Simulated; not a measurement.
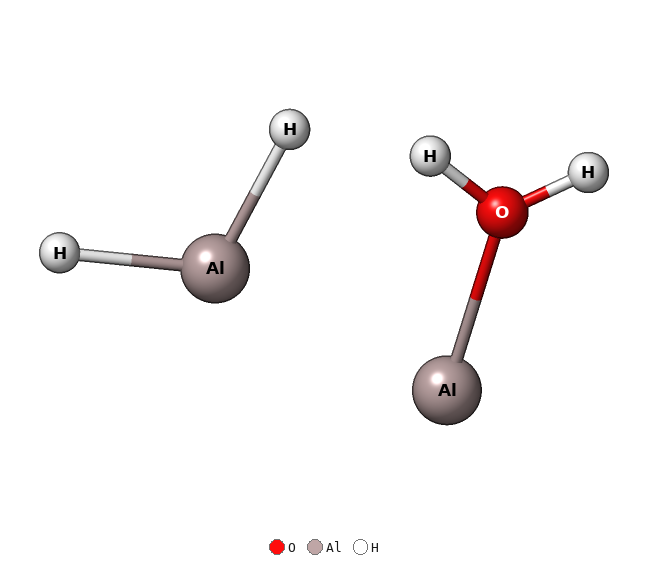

The computed structure is the end point of a PBE0-D4/def2-TZVP optimisation. No frequency run is at hand to confirm it as a minimum. Method: RKS PBE0-D4/def2-TZVPP.

Predict the main results.

The species is Al₂H₄O.
- HOMO energy (Kohn–Sham orbital): −4.77 eV
- LUMO energy (Kohn–Sham orbital): −2.19 eV
- HOMO–LUMO gap: 2.58 eV
- dispersion correction: −10.3 kJ/mol

The PBE0-D4/def2-TZVPP run behind this (7 atoms in its input) took 3.4 s of wall time on 2 threads of Intel Xeon Platinum 8175M. The host was shared with other jobs. The program was a development build.
